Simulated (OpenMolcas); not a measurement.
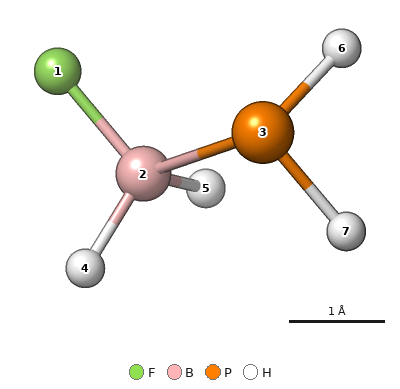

**Figure 1.** The structure (ball-and-stick view, seen at a tilt; atoms are numbered from 1 in the order of the input). Bond lengths as drawn: B–F 1.42 Å, B–H 1.21 Å, B–P 2.02 Å and H–P 1.38 Å.

**BPH4F (charge −1): excited-state calculation (part 1 of 3)**

BPH4F, charge −1, SMILES F[BH2-]P, computed with CASPT2/ANO-S-VDZ (OpenMolcas 26.06).

The geometry comes from this level: GFN2-xTB.

**The input**
```
>>> EXPORT MOLCAS_PRINT=2

&gateway
 coord=struct.xyz
 basis=ANO-S-VDZ
 group=NoSym

&seward

&rasscf
 fileorb=$CurrDir/step2.RasOrb
 spin=1
 nactel=8 0 0
 inactive=13
 ras2=8
 ciroot=2 2 1
 orblisting=Nothing
 orbappear=Compact

&caspt2
 multistate=all
 ipea=0
 shift=0.2

&rassi
 nrofjobiphs=1 all
 iphnames
 JOBMIX
 ejob
```

**File struct.xyz**
```
7

F     -1.738560    -0.717540     0.312240
B     -0.596340    -0.303470    -0.416790
P      0.980010    -0.156390     0.845530
H     -0.305490    -1.148250    -1.237630
H     -0.797480     0.785350    -0.907670
H      0.647050     1.042340     1.450960
H      1.810810     0.497950    -0.046640
```

Command:
```bash
export MOLCAS_MEM=1860
pymolcas step3.input > step3.log
```

**Log**
```
--- Start Module: gateway ---

                                              &GATEWAY

                       available to each process: 1.9 GB of memory, 1 thread

++    Symmetry information:
      ---------------------

                    Character Table for C1

                             E
                    a        1  x, y, xy, Rz, z, xz, Ry, yz, Rx, I
--

++    Basis set information:
      ----------------------

      Basis set label: F.ANO-S...3S2P.

      Electronic valence basis set:
      ------------------
      Associated Effective Charge   9.000000 au
      Associated Actual Charge      9.000000 au
      Nuclear Model: Point charge

      Shell  nPrim  nBasis  Cartesian Spherical Contaminant
         s      10       3        X
         p       6       2        X

      Basis set label: B.ANO-S...3S2P.

      Electronic valence basis set:
      ------------------
      Associated Effective Charge   5.000000 au
      Associated Actual Charge      5.000000 au
      Nuclear Model: Point charge

      Shell  nPrim  nBasis  Cartesian Spherical Contaminant
         s      10       3        X
         p       6       2        X

      Basis set label: P.ANO-S...4S3P.

      Electronic valence basis set:
      ------------------
      Associated Effective Charge  15.000000 au
      Associated Actual Charge     15.000000 au
      Nuclear Model: Point charge

      Shell  nPrim  nBasis  Cartesian Spherical Contaminant
         s      13       4        X
         p      10       3        X

      Basis set label: H.ANO-S...2S.

      Electronic valence basis set:
      ------------------
      Associated Effective Charge   1.000000 au
      Associated Actual Charge      1.000000 au
      Nuclear Model: Point charge

      Shell  nPrim  nBasis  Cartesian Spherical Contaminant
         s       7       2        X
--

++    Molecular structure info:
      -------------------------

                    ************************************************
                    **** Cartesian Coordinates / bohr, angstrom ****
                    ************************************************

     Center  Label                x              y              z                     x              y              z
        1      F1              -3.285402      -1.355954       0.590048             -1.738560      -0.717540       0.312240
        2      B2              -1.126919      -0.573475      -0.787619             -0.596340      -0.303470      -0.416790
        3      P3               1.851951      -0.295534       1.597820              0.980010      -0.156390       0.845530
        4      H4              -0.577292      -2.169878      -2.338782             -0.305490      -1.148250      -1.237630
        5      H5              -1.507019       1.484096      -1.715248             -0.797480       0.785350      -0.907670
        6      H6               1.222747       1.969737       2.741917              0.647050       1.042340       1.450960
        7      H7               3.421935       0.940989      -0.088137              1.810810       0.497950      -0.046640

                    ***************************************
                    *    InterNuclear Distances / bohr    *
                    ***************************************

               1 F1            2 B2            3 P3            4 H4            5 H5            6 H6
    1 F1       0.000000
    2 B2       2.677553        0.000000
    3 P3       5.341581        3.826387        0.000000
    4 H4       4.071164        2.292749        4.991114        0.000000
    5 H5       4.067299        2.288793        5.042438        3.821612        0.000000
    6 H6       6.001181        4.944339        2.614634        6.796327        5.249170        0.000000
    7 H7       7.122096        4.845096        2.614630        5.544070        5.218912        3.728801

               7 H7
    7 H7       0.000000

                    *******************************************
                    *    InterNuclear Distances / angstrom    *
                    *******************************************

               1 F1            2 B2            3 P3            4 H4            5 H5            6 H6
    1 F1       0.000000
    2 B2       1.416900        0.000000
    3 P3       2.826643        2.024837        0.000000
    4 H4       2.154367        1.213270        2.641184        0.000000
    5 H5       2.152322        1.211177        2.668343        2.022310        0.000000
    6 H6       3.175688        2.616431        1.383605        3.596461        2.777741        0.000000
    7 H7       3.768851        2.563914        1.383603        2.933796        2.761729        1.973196

               7 H7
    7 H7       0.000000

                    **************************************
                    *    Valence Bond Angles / degree    *
                    **************************************
                          Atom centers                 Phi
                      1 F1       2 B2       4 H4       109.75
                      1 F1       2 B2       5 H5       109.72
                      4 H4       2 B2       5 H5       113.05
                      6 H6       3 P3       7 H7        90.97
--

            Nuclear Potential Energy             93.96940144 au

--- Stop Module: gateway /rc=_RC_ALL_IS_WELL_ ---

--- Start Module: seward ---

                                              &SEWARD

                       available to each process: 1.9 GB of memory, 1 thread

               SEWARD will generate:
                  Multipole Moment integrals up to order  2
                  Kinetic Energy integrals
                  Nuclear Attraction integrals (point charge)
                  One-Electron Hamiltonian integrals
                  Velocity integrals
                  Orbital angular momentum around ( -0.2289  -0.5997   0.7786 )
                  Velocity quadrupole around ( -0.2289  -0.5997   0.7786 )
                  Two-Electron Repulsion integrals

                   Integrals are discarded if absolute value <: 1.00E-14
                   Integral cutoff threshold is set to       <: 1.00E-16

            Nuclear Potential Energy             93.96940144 au

      Basis set specifications :
      Symmetry species         a
      Basis functions           39

--- Stop Module: seward /rc=_RC_ALL_IS_WELL_ ---

--- Start Module: rasscf ---

                                              &RASSCF

                       available to each process: 1.9 GB of memory, 1 thread

      Header of the ONEINT file:
      --------------------------

      OrdInt status: non-squared

      Cartesian coordinates in angstrom:
      -----------------------------------------------------
      No.  Label        X            Y            Z
      -----------------------------------------------------
       1   F1        -1.73856000  -0.71754000   0.31224000
       2   B2        -0.59634000  -0.30347000  -0.41679000
       3   P3         0.98001000  -0.15639000   0.84553000
       4   H4        -0.30549000  -1.14825000  -1.23763000
       5   H5        -0.79748000   0.78535000  -0.90767000
       6   H6         0.64705000   1.04234000   1.45096000
       7   H7         1.81081000   0.49795000  -0.04664000
      -----------------------------------------------------
      Nuclear repulsion energy =   93.96940144

++    Wave function specifications:
      -----------------------------

      Number of closed shell electrons          26
      Number of electrons in active shells       8
      Max number of holes in RAS1 space          0
      Max nr of electrons in RAS3 space          0
      Number of inactive orbitals               13
      Number of active orbitals                  8
      Number of secondary orbitals              18
      Spin quantum number                      0.0
      State symmetry                             1
--

++    Orbital specifications:
      -----------------------

      Symmetry species                           1
                                                 a
      Frozen orbitals                            0
      Inactive orbitals                         13
      Active orbitals                            8
      RAS1 orbitals                              0
      RAS2 orbitals                              8
      RAS3 orbitals                              0
      Secondary orbitals                        18
      Deleted orbitals                           0
      Number of basis functions                 39
--

++    CI expansion specifications:
      ----------------------------

      Number of CSFs                          1764
      Number of spin combinations             2485
      Number of determinants                  4900
      Number of root(s) required                 2
      Root chosen for geometry opt.              2
      CI roots used                              1     2
      weights                                0.500 0.500
      highest root included in the CI            2
      max. size of the explicit Hamiltonian    200
--

++    Optimization specifications:
      ----------------------------

      RASSCF algorithm: Conventional
      Maximum number of macro iterations       200
      Maximum number of SX iterations          100
      Threshold for RASSCF energy            1.000E-08
      Threshold for max MO rotation          1.000E-01
      Threshold for max BLB element          1.000E-04
      Level shift parameter                  5.000E-01
      Make Quasi-Newton update
--

      The MO-coefficients are taken from the file:
      step2.RasOrb
      Title: RASSCF average (pseudo-natural) orbitals

      Total molecular charge   -1.00

      ************************************************************************************************************************
      *                                            Wave function control section                                             *
      ************************************************************************************************************************

                                         RASSCF iterations: Energy and convergence statistics
                                         ----------------------------------------------------

          iter iter root      energy       change     param      element    value   shift minimum  type update hh:mm:ss
 Nr of preliminary CI iterations:   4
        1   1    5    0  -467.13598731    0.00E+00  -2.82E-04   14  32 1  8.12E-05   0.28   0.00    SX    NO    0:00:00
        2   1    5    0  -467.13598741   -1.03E-07* -1.50E-04   12  17 1  2.94E-05   0.28   0.00    SX    NO    0:00:00
        3   1    5    0  -467.13598743   -2.69E-08* -8.50E-05   18  24 1  1.99E-05   0.28   0.00    SX    NO    0:00:00
        4   6    5    0  -467.13598991   -2.47E-06* -1.69E-04   14  32 1 -6.38E-05   0.28   0.00    SX    NO    0:00:00
        5   1    5    0  -467.13598995   -4.12E-08* -2.75E-04   13  28 1  4.94E-05   0.28   1.84    QN   YES    0:00:00
        6   4    4    0  -467.13598998   -3.21E-08* -4.72E-05    9  31 1  2.25E-05   0.28   0.90    QN   YES    0:00:00
        7   1    4    0  -467.13598998   -3.61E-09  -8.10E-05   13  28 1  1.05E-05   0.28   2.50    QN   YES    0:00:00
      Convergence after  7 iterations
        8   1    4    0  -467.13598999   -2.03E-09  -8.10E-05   13  28 1  8.25E-06   0.28   2.50    QN   YES    0:00:00

      ************************************************************************************************************************
                                                      Wave function printout:
                       occupation of active orbitals, and spin coupling of open shells (u,d: Spin up or down)
      ************************************************************************************************************************

      Note: transformation to natural orbitals
      has been made, which may change the order of the CSFs.

      printout of CI-coefficients larger than  0.05 for root  1
      energy=    -467.237604
      conf/sym  11111111     Coeff  Weight
             1  22220000  -0.97628 0.95311
             2  222ud000  -0.05422 0.00294
            67  22020002   0.05345 0.00286
            85  u2d20u0d   0.07940 0.00630
           110  02220200   0.07673 0.00589

      printout of CI-coefficients larger than  0.05 for root  2
      energy=    -467.034376
      conf/sym  11111111     Coeff  Weight
             1  22220000  -0.05309 0.00282
             2  222ud000   0.97468 0.95000
            49  u22dud00   0.05549 0.00308
           231  220ud002  -0.05301 0.00281
           263  u2dudu0d  -0.08006 0.00641
           315  022ud200  -0.08290 0.00687

      Natural orbitals and occupation numbers for root  1
      sym 1:   1.969980   1.993405   1.972549   1.983529   0.001889   0.032749   0.018863   0.027035

      Natural orbitals and occupation numbers for root  2
      sym 1:   1.965907   1.988670   1.971800   1.074981   0.923200   0.035540   0.013331   0.026571
```

Cost: the OpenMolcas run behind this (7 atoms in its input) took 5.1 s (wall time) on one thread of Arm Neoverse V2. The host was shared, so the time is rough.
